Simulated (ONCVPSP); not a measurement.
**Sb: pseudopotential generation**

Antimony (Sb, Z = 51), core [Kr] 4d10, reference valence 5s2 5p3, valence charge 5. Level asked for: ONCV potential, PBEsol, fully relativistic, made with ONCVPSP 4.0.1.

## Input
```
# ATOM AND REFERENCE CONFIGURATION
# atsym  z   nc   nv     iexc    psfile
  Sb 51.00    9    2  -116133      upf
#
#   n    l    f
    1    0    2.00
    2    0    2.00
    2    1    6.00
    3    0    2.00
    3    1    6.00
    3    2   10.00
    4    0    2.00
    4    1    6.00
    4    2   10.00
    5    0    2.00
    5    1    3.00
#
# PSEUDOPOTENTIAL AND OPTIMIZATION
# lmax
    2
#
#   l,   rc,      ep,       ncon, nbas, qcut
    0    1.80    0.00    4    7    2.90
    1    1.80    0.00    4    8    5.00
    2    1.80    0.02    3    6    5.40
#
# LOCAL POTENTIAL
# lloc, lpopt,  rc(5),   dvloc0
    1    5    1.80    0.00
#
# VANDERBILT-KLEINMAN-BYLANDER PROJECTORs
# l, nproj, debl
    0    2    2.00
    1    0    1.80
    2    2    2.70
#
# MODEL CORE CHARGE
# icmod, fcfact, rcfact
    0    0.00    0.00
#
# LOG DERIVATIVE ANALYSIS
# epsh1, epsh2, depsh
   -2.00    5.00    0.02
#
# OUTPUT GRID
# rlmax, drl
    6.00    0.01
#
# TEST CONFIGURATIONS
# ncnf
    4
# nvcnf
#   n    l    f
    2
    5    0    2.00
    5    1    2.00
#
    2
    5    0    2.00
    5    1    1.00
#
    2
    5    0    2.00
    5    1    0.00
#
    2
    5    0    1.00
    5    1    0.00
#
```

Launched with:
```bash
oncvpspr.x < Sb.dat > Sb.out
```

## Output (extracts)
```
ONCVPSP  (Optimized Norm-Conservinng Vanderbilt PSeudopotential)
relativistic version 4.0.1

#   n    l    f        energy (Ha)
    1    0    2.00    -1.1123818D+03
    2    0    2.00    -1.6922806D+02
    2    1    6.00    -1.4909246D+02    -1.5833926D+02
    3    0    2.00    -3.3169648D+01
    3    1    6.00    -2.7012684D+01    -2.8718742D+01
    3    2   10.00    -1.8792476D+01    -1.9147175D+01
    4    0    2.00    -5.4569267D+00
    4    1    6.00    -3.6346411D+00    -3.9513028D+00
    4    2   10.00    -1.2097515D+00    -1.2555302D+00
    5    0    2.00    -4.7275027D-01
    5    1    3.00    -1.7098846D-01    -1.9367482D-01

Reference configufation results
  iterations    26
  all-electron total energy (Ha)   -6.48067240D+03

Begin loop to  construct optimized pseudo wave functions
and semi-local pseudopoentials for all angular momenta

   Wellstate for l =  0  n =  7 kap= -1
     eigenvalue =   1.5272
     asymptotic potential =   2.0272
     half-point radius =  4.5185

Calculating optimized projector #   1

 for l=   0

    Fraction of norm inside rc  0.316040
    Optimizing pswf for qcut=   2.89 a_B^-1,  ecut=   4.19 Ha
    Residual kinetic energy error=  1.59D-02 Ha

    Energy error per electron        Cutoff
         Ha          eV             Ha
         0.01000     0.27211        4.76
         0.00100     0.02721       20.07
         0.00010     0.00272       31.24
         0.00001     0.00027       36.64

Calculating optimized projector #   2

 for l=   0

    Fraction of norm inside rc  0.098334
    Optimizing pswf for qcut=   2.89 a_B^-1,  ecut=   4.19 Ha
    Residual kinetic energy error=  5.69D-02 Ha

    Energy error per electron        Cutoff
         Ha          eV             Ha
         0.01000     0.27211        8.17
         0.00100     0.02721       41.56
         0.00010     0.00272       53.11
         0.00001     0.00027       68.70

Calculating optimized projector #   1

 for l=   1

    Fraction of norm inside rc  0.130953
    Optimizing pswf for qcut=   5.00 a_B^-1,  ecut=  12.50 Ha
    Residual kinetic energy error=  6.10D-04 Ha

    Energy error per electron        Cutoff
         Ha          eV             Ha
         0.01000     0.27211        1.68
         0.00100     0.02721       10.24
         0.00010     0.00272       55.29
         0.00001     0.00027       67.51

Calculating optimized projector #   1

 for l=   1

    Fraction of norm inside rc  0.157862
    Optimizing pswf for qcut=   5.00 a_B^-1,  ecut=  12.50 Ha
    Residual kinetic energy error=  2.82D-04 Ha

    Energy error per electron        Cutoff
         Ha          eV             Ha
         0.01000     0.27211        1.89
         0.00100     0.02721        6.54
         0.00010     0.00272       40.32
         0.00001     0.00027       64.35

   Wellstate for l =  2  n =  5 kap= -3
     eigenvalue =   0.0200
     asymptotic potential =   0.5200
     half-point radius = 77.1894

   Wellstate for l =  2  n =  7 kap= -3
     eigenvalue =   2.7200
     asymptotic potential =   3.2200
     half-point radius =  4.1906

Calculating optimized projector #   1

 for l=   2

    Fraction of norm inside rc  0.000349
    Optimizing pswf for qcut=   5.39 a_B^-1,  ecut=  14.55 Ha
    Residual kinetic energy error=  8.98D-05 Ha
 ERROR pspot:  first pseudo wave function has node,          program will stop
 ERROR pspot: try changing psp parameters for this l
```

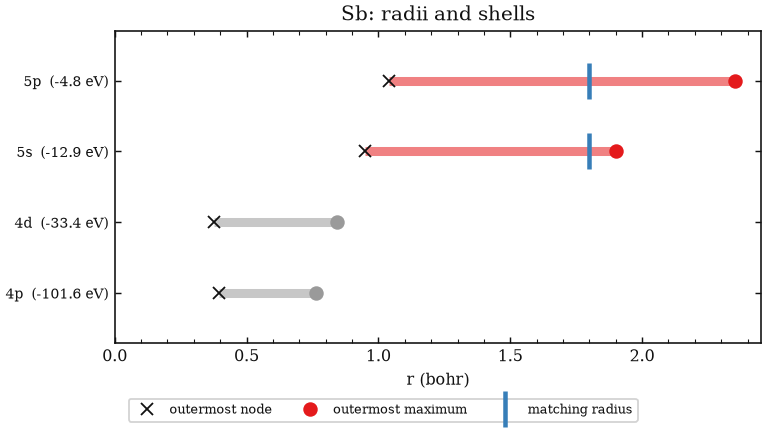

Figure 1. Outer shells of the all-electron reference atom: each bar runs from the outermost node (or the nucleus) to the outermost maximum of u(r); the tick is the radius chosen for the pseudo-wave. Shells without a tick have no pseudo-wave of their own. Levels, nodes and maxima are from ld1.x, scalar-relativistic.

- Radii against the shells: 5s: 1.80 bohr, between node and maximum; 5p: 1.80 bohr, between node and maximum.

## What the run reported

```
 quantity                      value
  outcome        ended with an error
 hardware  1 CPU thread, shared host
wall time                      1.7 s
```

## What went wrong

The generator stopped with the message “ERROR pspot: first pseudo wave function has node, program will stop”. In words: the optimised pseudo-wave of the first projector has a node, so the radial equation cannot be inverted for a potential. It was at work on the d channel when it stopped.
